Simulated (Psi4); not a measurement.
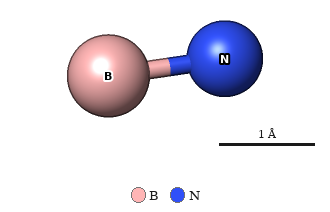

*The input geometry (ball-and-stick view, seen at an oblique angle).*

Bond lengths as drawn: B–N 1.27 Å.

Run report: BN, excited-state calculation

System: BN (boron nitride), multiplicity 3.
Method: TDDFT (BHLYP)/6-311G(2df,2pd), UKS (Psi4 1.11).

The run did not end well. The geometry comes from this level: GFN2-xTB.

The input (input.in):
```python
memory 1600 mb

molecule {
  0 3
  B      0.000000     0.000000     0.000000
  N      0.000000     0.000000     1.268430
  symmetry c1
}

set basis 6-311G(2df,2pd)
set reference uks
set scf_type cd
set save_jk true
set e_convergence 0.0001
set puream true
set damping_percentage 60
set maxiter 100

from psi4.driver.procrouting.response.scf_response import tdscf_excitations
e_tot, wfn = energy("bhhlyp", return_wfn=True)
states = tdscf_excitations(wfn, states=10, tda=False)
print_variables()
```

Run on 1 thread of Intel Xeon @ 2.50GHz (Skylake/Cascade Lake), 192 GiB of memory available, shared host.

Launched with:
```bash
psi4 input.in input.out -n 1
```

The program's output:
```
Psi4 1.11 release

   => Loading Basis Set <=

    Name: 6-311G(2DF,2PD)
    Role: ORBITAL
    Keyword: BASIS

         ---------------------------------------------------------
                                   SCF
                              UKS Reference
                        1 Threads,   1525 MiB Core
         ---------------------------------------------------------

  ==> Geometry <==

    Molecular point group: c1
    Full point group: C_inf_v

    Geometry (in Angstrom), charge = 0, multiplicity = 3:

       Center              X                  Y                   Z               Mass
    ------------   -----------------  -----------------  -----------------  -----------------
         B            0.000000000000     0.000000000000    -0.710125130466    11.009305360000
         N            0.000000000000     0.000000000000     0.558304869534    14.003074004430

  Running in c1 symmetry.

  Rotational constants: A = ************  B =      1.69995  C =      1.69995 [cm^-1]
  Rotational constants: A = ************  B =  50963.10668  C =  50963.10668 [MHz]
  Nuclear repulsion =   14.601674805428758

  Charge       = 0
  Multiplicity = 3
  Electrons    = 12
  Nalpha       = 7
  Nbeta        = 5

  ==> Algorithm <==

  SCF Algorithm Type is CD.
  DIIS enabled.
  MOM disabled.
  Fractional occupation disabled.
  Guess Type is SAD.
  Energy threshold   = 1.00e-04
  Density threshold  = 1.00e-06
  Integral threshold = 1.00e-12

  ==> Primary Basis <==

  Basis Set: 6-311G(2DF,2PD)
    Blend: 6-311G(2DF,2PD)
    Number of shells: 20
    Number of basis functions: 60
    Number of Cartesian functions: 70
    Spherical Harmonics?: true
    Max angular momentum: 3

  ==> DFT Potential <==

   => LibXC <=

    Version 7.1.2

   => Composite Functional: BHANDHLYP <=

    BHandHLYP Hyb-GGA Exchange-Correlation Functional

    Defined through Gaussian implementation.

    Deriv               =              1
    GGA                 =           TRUE
    Meta                =          FALSE

    Exchange Hybrid     =           TRUE
    MP2 Hybrid          =          FALSE

   => Exchange Functionals <=

    0.5000         Becke 88

   => Exact (HF) Exchange <=

    0.5000               HF

   => Correlation Functionals <=

    1.0000   Lee, Yang & Parr

   => LibXC Density Thresholds  <==

    XC_HYB_GGA_XC_BHANDHLYP:  1.00E-15

   => Molecular Quadrature <=

    Radial Scheme          =       TREUTLER
    Pruning Scheme         =           NONE
    Nuclear Scheme         =       TREUTLER

    Blocking Scheme        =         OCTREE
    BS radius alpha        =              1
    Pruning alpha          =              1
    Radial Points          =             75
    Spherical Points       =            302
    Total Points           =          43048
    Total Blocks           =            391
    Max Points             =            256
    Max Functions          =             60
    Weights Tolerance      =       1.00E-15

  ==> Integral Setup <==

  ==> CDJK: Cholesky-decomposed J/K Matrices <==

    J tasked:                     Yes
    K tasked:                     Yes
    wK tasked:                     No
    Integrals threads:              1
    Memory [MiB]:                1071
    Algorithm:                   Core
    Integral Cache:              NONE
    Schwarz Cutoff:             1E-12
    Cholesky tolerance:      1.00E-04
    No. Cholesky vectors:         285

  Cached 100.0% of DFT collocation blocks in 0.071 [GiB].

  Minimum eigenvalue in the overlap matrix is 4.1510396681E-03.
  Reciprocal condition number of the overlap matrix is 1.0963757088E-03.
    Using symmetric orthogonalization.

  ==> Pre-Iterations <==

  SCF Guess: Superposition of Atomic Densities via on-the-fly atomic UHF (no occupation information).

   -------------------------
    Irrep   Nso     Nmo
   -------------------------
     A         60      60
   -------------------------
    Total      60      60
   -------------------------

  ==> Iterations <==

                        Total Energy        Delta E     RMS |[F,P]|

   @UKS iter SAD:   -78.64355623533351   -7.86436e+01   0.00000e+00
   @UKS iter   1:   -79.28703426257839   -6.43478e-01   7.91671e-03 DIIS/ADIIS
   @UKS iter   2:   -79.12275875846159    1.64276e-01   1.19713e-02 DIIS/ADIIS/DAMP=60%
   @UKS iter   3:   -78.55966817848565    5.63091e-01   2.00809e-03 DIIS/ADIIS/DAMP=60%
   @UKS iter   4:   -79.13929249274688   -5.79624e-01   5.28684e-03 DIIS/ADIIS/DAMP=60%
   @UKS iter   5:   -79.13725372455818    2.03877e-03   3.58140e-03 DIIS/ADIIS/DAMP=60%
   @UKS iter   6:   -79.16017476721878   -2.29210e-02   2.50581e-03 DIIS/ADIIS/DAMP=60%
   @UKS iter   7:   -79.28317602572945   -1.23001e-01   2.63180e-03 DIIS/ADIIS/DAMP=60%
   @UKS iter   8:   -79.32052232574834   -3.73463e-02   2.50612e-03 DIIS/ADIIS/DAMP=60%
   @UKS iter   9:   -79.37081222965548   -5.02899e-02   2.73140e-03 DIIS/ADIIS/DAMP=60%
[... 81 lines of further cycles ...]
   @UKS iter  91:   -79.38567658578133   -1.01345e-03   5.59566e-04 DIIS/ADIIS/DAMP=60%
   @UKS iter  92:   -79.38588826423074   -2.11678e-04   5.97162e-04 DIIS/ADIIS/DAMP=60%
   @UKS iter  93:   -79.38806508663410   -2.17682e-03   6.04884e-04 DIIS/ADIIS/DAMP=60%
   @UKS iter  94:   -79.38729056889267    7.74518e-04   6.61180e-04 DIIS/ADIIS/DAMP=60%
   @UKS iter  95:   -79.38706853519237    2.22034e-04   6.17489e-04 DIIS/ADIIS/DAMP=60%
   @UKS iter  96:   -79.38657774674999    4.90788e-04   6.30079e-04 DIIS/ADIIS/DAMP=60%
   @UKS iter  97:   -79.38692809947563   -3.50353e-04   5.89584e-04 DIIS/ADIIS/DAMP=60%
   @UKS iter  98:   -79.38920604169950   -2.27794e-03   4.81567e-04 DIIS/ADIIS/DAMP=60%
   @UKS iter  99:   -79.38845016119431    7.55881e-04   5.87753e-04 DIIS/ADIIS/DAMP=60%
   @UKS iter 100:   -79.38970372293525   -1.25356e-03   5.60604e-04 DIIS/ADIIS/DAMP=60%

PsiException: Could not converge SCF iterations in 100 iterations.

  Failed to converge.

psi4.driver.p4util.exceptions.SCFConvergenceError: Could not converge SCF iterations in 100 iterations.

Printing out the relevant lines from the Psithon --> Python processed input file:
    core.set_global_option("E_CONVERGENCE", 0.0001)
    core.set_global_option("PUREAM", "true")
    core.set_global_option("DAMPING_PERCENTAGE", 60)
    core.set_global_option("MAXITER", 100)
    from psi4.driver.procrouting.response.scf_response import tdscf_excitations
--> e_tot, wfn = energy("bhhlyp", return_wfn=True)
    states = tdscf_excitations(wfn, states=10, tda=False)
    print_variables()

!-------------------------------------------------------!
!                                                       !
!  Could not converge SCF iterations in 100 iterations. !
!                                                       !
!-------------------------------------------------------!

    Psi4 run time: 0:00:19.41
```

Outcome:

| quantity | value |
| --- | --- |
| outcome | not converged |
| wall time | 21 s |
| peak memory | 0.28 GiB |

Settings noted for this run: e_convergence set to 0.0001; puream set to true; damping_percentage set to 60. The run did not converge: “Could not converge SCF iterations in 100 iterations.” Its last values aren't those of a finished run.
